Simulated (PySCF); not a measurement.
## NMR shielding calculation of C2H10OS2Si2

System: C2H10OS2Si2, SMILES COCS[SiH2]S[SiH3].
Method: GIAO CAM-B3LYP/pcSseg-1 NMR shielding, non-relativistic, IEF-PCM acetonitrile (PySCF 2.14.0).

The geometry comes from this level: GFN2-xTB. Figures and captions count atoms from 1; the log counts them from 0 in places.

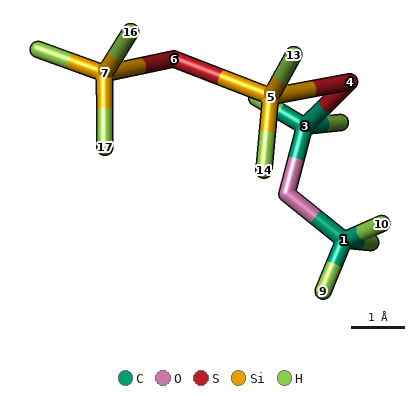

**Figure 1.** The structure (stick view, seen at a tilt; atoms are numbered from 1 in the order of the input).

**Key numbers**

```tsv
quantity	value
outcome	converged
total energy	−1532.766665 hartree
HOMO	−8.58 eV
LUMO	0.93 eV
dipole moment	2.12 D
isotropic shielding, C	109.0 to 127.6 ppm
isotropic shielding, O	307.1 ppm
isotropic shielding, S	617.6 to 825.3 ppm
isotropic shielding, Si	355.6 to 402.2 ppm
isotropic shielding, H	26.1 to 28.6 ppm
hardware	1 CPU thread, shared host
wall time	44 s
peak memory	1.1 GiB
```

**Input**
```
{"job": {"xc": "CAM-B3LYP", "basis": "pcSseg-1", "solvent": "acetonitrile", "scf": {"guess": "huckel"}, "kind": "nmr", "pop": false}, "charge": 0, "multiplicity": 1}
C      2.809819    -0.881047    -0.505394
O      1.740765    -0.025768    -0.845733
C      1.679204     1.123931    -0.088427
S      1.119233     0.804007     1.637105
Si    -0.733591    -0.143240     1.159140
S     -1.836398     1.136291    -0.157854
Si    -3.672388     0.051892    -0.413017
H      3.771736    -0.377461    -0.651345
H      2.740284    -1.742045    -1.166123
H      2.733977    -1.204992     0.538147
H      2.649349     1.624119     0.006644
H      0.947622     1.786078    -0.550870
H     -1.404953    -0.280711     2.436666
H     -0.492020    -1.417190     0.500550
H     -4.416690     0.898321    -1.326610
H     -4.294239    -0.083787     0.897537
H     -3.348708    -1.256369    -0.966618
```

The first line tells a small driver script what to run in PySCF; the rest is the geometry in Å.

Run as:
```bash
OMP_NUM_THREADS=1 python <driver script> task.json out
```

**Output**
```
final grid: 134688 points
cycle   1  E = -1531.0515787736  dE = -1.059e+00  |g| = 2.910e+00  |ddm| = 4.562e+00
cycle   2  E = -1531.2233410513  dE = -1.718e-01  |g| = 2.652e+00  |ddm| = 3.581e+00
cycle   3  E = -1532.7478756753  dE = -1.525e+00  |g| = 3.261e-01  |ddm| = 1.865e+00
cycle   4  E = -1532.7602877533  dE = -1.241e-02  |g| = 1.833e-01  |ddm| = 3.342e-01
cycle   5  E = -1532.7664989344  dE = -6.211e-03  |g| = 2.670e-02  |ddm| = 1.503e-01
cycle   6  E = -1532.7666504423  dE = -1.515e-04  |g| = 6.833e-03  |ddm| = 3.123e-02
cycle   7  E = -1532.7666636107  dE = -1.317e-05  |g| = 2.242e-03  |ddm| = 1.038e-02
cycle   8  E = -1532.7666652310  dE = -1.620e-06  |g| = 5.161e-04  |ddm| = 3.599e-03
cycle   9  E = -1532.7666653562  dE = -1.253e-07  |g| = 1.278e-04  |ddm| = 1.348e-03
cycle  10  E = -1532.7666653666  dE = -1.039e-08  |g| = 3.537e-05  |ddm| = 4.392e-04
cycle  11  E = -1532.7666653673  dE = -6.667e-10  |g| = 1.499e-05  |ddm| = 9.948e-05
converged SCF energy = -1532.7666653673

GIAO shielding tensors (ppm)
atom      isotropic    diamagn.    paramagn.     s11        s22        s33       span
  0 C      127.581     243.574    -115.994     89.496    109.810    183.436     93.940
  1 O      307.117     401.969     -94.851    267.224    311.424    342.705     75.481
  2 C      108.990     248.769    -139.779     65.675    101.390    159.906     94.231
  3 S      617.557    1060.235    -442.678    453.635    600.944    798.091    344.456
  4 Si     355.625     880.312    -524.687    290.972    363.408    412.494    121.522
  5 S      825.299    1062.985    -237.686    740.083    848.636    887.178    147.095
  6 Si     402.231     878.861    -476.630    365.891    396.556    444.248     78.357
  7 H       28.560      27.708       0.851     24.542     25.548     35.589     11.047
  8 H       27.997      29.084      -1.087     23.772     25.689     34.530     10.759
  9 H       27.601      30.180      -2.579     23.047     27.140     32.616      9.569
 10 H       27.030      30.415      -3.384     20.955     26.535     33.601     12.646
 11 H       26.142      32.000      -5.858     21.833     26.689     29.904      8.071
 12 H       26.796      29.934      -3.138     22.018     25.600     32.771     10.753
 13 H       26.483      31.774      -5.290     21.728     26.375     31.347      9.619
 14 H       27.144      28.242      -1.098     23.014     24.836     33.584     10.570
 15 H       27.204      28.079      -0.875     22.940     25.427     33.245     10.305
 16 H       27.259      29.172      -1.913     22.903     25.840     33.033     10.130
```

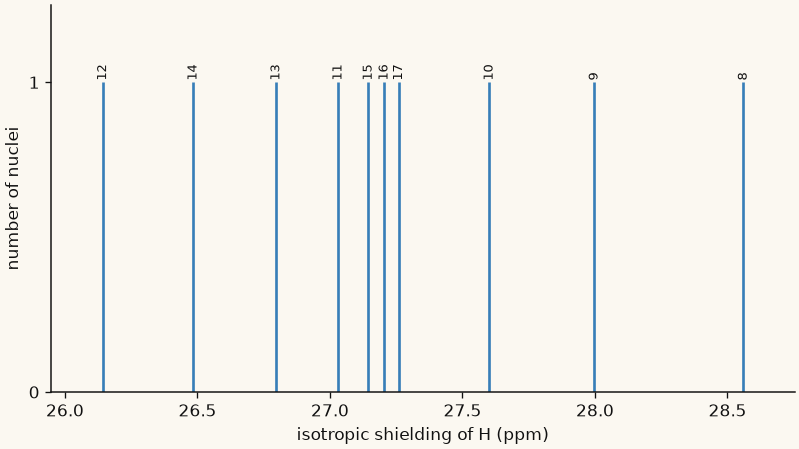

**Figure 2.** Isotropic shieldings of the hydrogen nuclei in this fixed geometry, labelled by atom number; shielding grows to the right, so chemical shift grows to the left. The least shielded is H12 (26.1 ppm), the most shielded H8 (28.6 ppm).

Hardware used: one thread of Arm Neoverse V1. The machine was shared with other jobs.
